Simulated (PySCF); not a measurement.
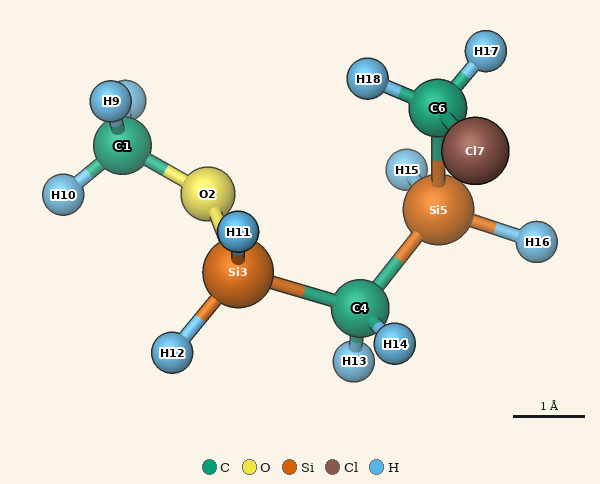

Figure 1. The input geometry (ball-and-stick view, seen at a tilt; atoms are numbered from 1 in the order of the input). Bond lengths as drawn: C–Cl 1.78 Å, C–H 1.09 Å, C–O 1.39 Å, C–Si 1.89 to 1.91 Å, H–Si 1.47 Å and O–Si 1.62 Å.

# C$_{3}$H$_{11}$ClOSi$_{2}$: excited-state calculation

System: C$_{3}$H$_{11}$ClOSi$_{2}$, SMILES CO[SiH2]C[SiH2]CCl.
Method: TDA PBE0/def2-SVPD, vertical, gas phase, core orbitals frozen in the response (PySCF 2.14.0).

The geometry comes from this level: GFN2-xTB. It belongs to a series of runs on one base structure; here: PBE0/def2-SVPD; 6 states, TDA.

Input file:
```
{"job": {"kind": "uv", "xc": "PBE0", "basis": "def2-SVPD", "nstates": 6, "ntriplets": 2, "tda": true}, "charge": 0, "multiplicity": 1}
C      2.604844     1.057473    -0.332274
O      1.475280     0.268698    -0.120692
Si     0.948251    -0.976784    -1.020138
C     -0.565733    -1.565038    -0.044971
Si    -1.658170    -0.205357     0.695719
C     -2.047164     1.094247    -0.654114
Cl    -2.823692     0.291845    -2.044624
H      2.679788     1.769032     0.490861
H      2.527335     1.604244    -1.275440
H      3.509585     0.445870    -0.362697
H      0.619888    -0.538376    -2.381564
H      1.971728    -2.026493    -1.127325
H     -0.243968    -2.223474     0.759750
H     -1.158933    -2.182886    -0.716777
H     -1.018549     0.516026     1.800822
H     -2.941214    -0.761501     1.146277
H     -2.737700     1.863765    -0.317973
H     -1.150335     1.575026    -1.036016
```

The first line tells a small driver script what to run in PySCF; the rest is the geometry in Å.

Run on 1 CPU thread, shared host.

Launched with:
```bash
OMP_NUM_THREADS=1 python <driver script> task.json out
```

Log:
```
coarse grid: 16040 points
cycle   1  E = -1234.0680888839  dE =  4.237e-01  |g| = 6.651e-01  |ddm| = 5.276e+00
cycle   2  E = -1233.9401850095  dE =  1.279e-01  |g| = 1.041e+00  |ddm| = 2.066e+00
cycle   3  E = -1234.1580292068  dE = -2.178e-01  |g| = 9.947e-02  |ddm| = 1.318e+00
cycle   4  E = -1234.1598044329  dE = -1.775e-03  |g| = 4.152e-02  |ddm| = 1.659e-01
cycle   5  E = -1234.1602366716  dE = -4.322e-04  |g| = 9.330e-03  |ddm| = 5.783e-02
cycle   6  E = -1234.1602602710  dE = -2.360e-05  |g| = 2.086e-03  |ddm| = 1.621e-02
cycle   7  E = -1234.1602614074  dE = -1.136e-06  |g| = 4.766e-04  |ddm| = 4.045e-03
final grid: 139528 points
cycle   8  E = -1234.3099942807  dE = -2.501e-05  |g| = 9.891e-03  |ddm| = 8.314e-02
cycle   9  E = -1234.3099759575  dE =  1.832e-05  |g| = 1.374e-02  |ddm| = 2.588e-02
cycle  10  E = -1234.3100153955  dE = -3.944e-05  |g| = 1.312e-03  |ddm| = 1.495e-02
cycle  11  E = -1234.3100157793  dE = -3.838e-07  |g| = 1.682e-04  |ddm| = 1.653e-03
cycle  12  E = -1234.3100157851  dE = -5.744e-09  |g| = 8.107e-05  |ddm| = 3.876e-04
cycle  13  E = -1234.3100157867  dE = -1.612e-09  |g| = 2.331e-05  |ddm| = 1.407e-04
cycle  14  E = -1234.3100157868  dE = -1.378e-10  |g| = 4.045e-06  |ddm| = 3.629e-05
```

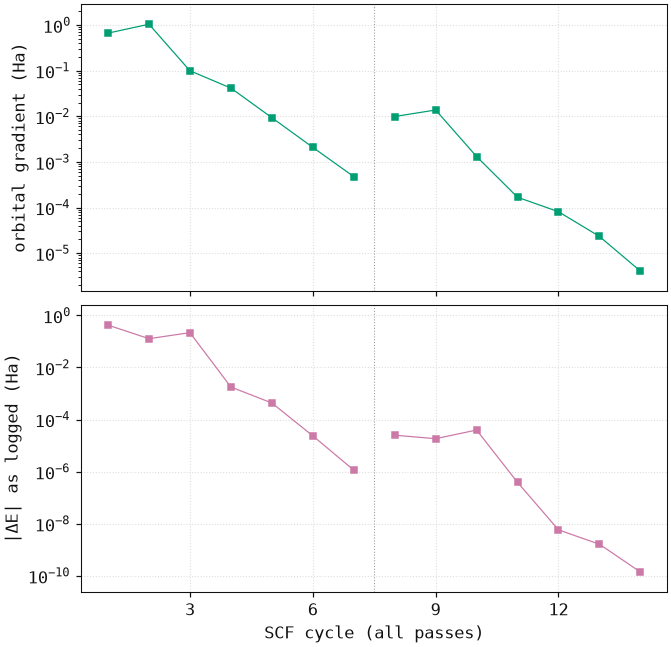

Figure 2. Convergence of the self-consistent field: orbital gradient and size of the energy change against the SCF cycle. The dotted line marks the change from a coarse to the final integration grid. The first 7 cycles use a coarse grid, the final grid takes over at cycle 8, and the field converges after 14 cycles in all.

```
converged SCF energy = -1234.3100157868

Static polarisability (au): isotropic 105.918, principal 98.696 104.099 114.960

Singlet excitations
state   eV       nm        f      main configurations
  1   6.6872    185.4   0.01942   H->L 0.72, H->L+1 0.17
  2   6.9471    178.5   0.00824   H-1->L 0.82
  3   7.1659    173.0   0.01022   H->L+1 0.35, H-2->L 0.27, H->L 0.10
  4   7.1950    172.3   0.01092   H-2->L 0.28, H->L+1 0.25, H-1->L+1 0.13
  5   7.4256    167.0   0.09621   H-3->L 0.79
  6   7.5820    163.5   0.00513   H->L+2 0.72, H-1->L+1 0.08

Triplet excitations (Tamm-Dancoff, eV): 6.0063 6.4888
```

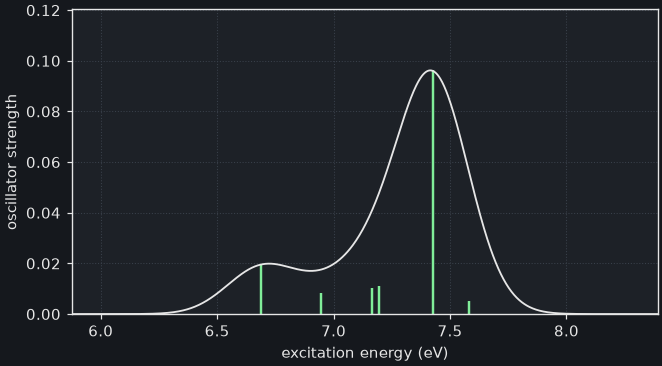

Figure 3. Computed excitations as sticks (degenerate states added up, dark ones marked on the axis), with a Gaussian envelope of 0.35 eV full width at half maximum, scaled to the tallest. Of the 6 states the lowest lies at 6.69 eV (f = 0.019); the strongest line is at 7.43 eV, or 167 nm (f = 0.096).

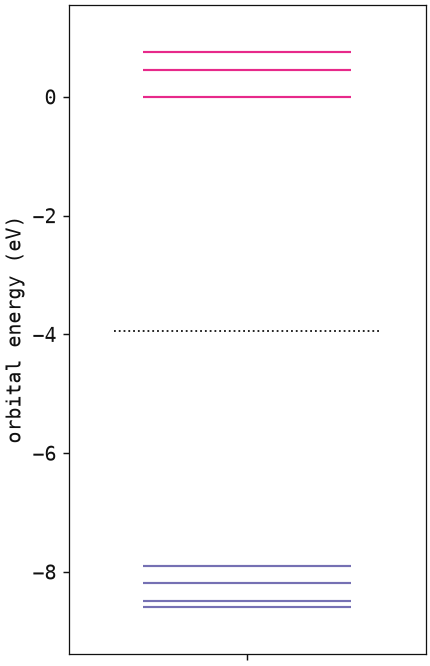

Figure 4. Orbital energies near the frontier; the dotted line parts filled from empty levels, and levels within 0.02 eV of each other stand side by side. Highest filled −7.90 eV, lowest empty 0.00 eV, 7.90 eV apart.

Results in brief:

```csv
quantity,value
outcome,converged
total energy,−1234.310016 hartree
HOMO,−7.90 eV
LUMO,0.00 eV
dipole moment,2.16 D
mean polarisability,105.92 a.u.
lowest singlet excitation,6.69 eV
wall time,30 s
peak memory,1 GiB
```

Settings chosen away from the usual ones: PBE0/def2-SVPD; 6 states, TDA.

Hardware used: one thread of AMD EPYC 7R13. The machine was shared with other jobs.
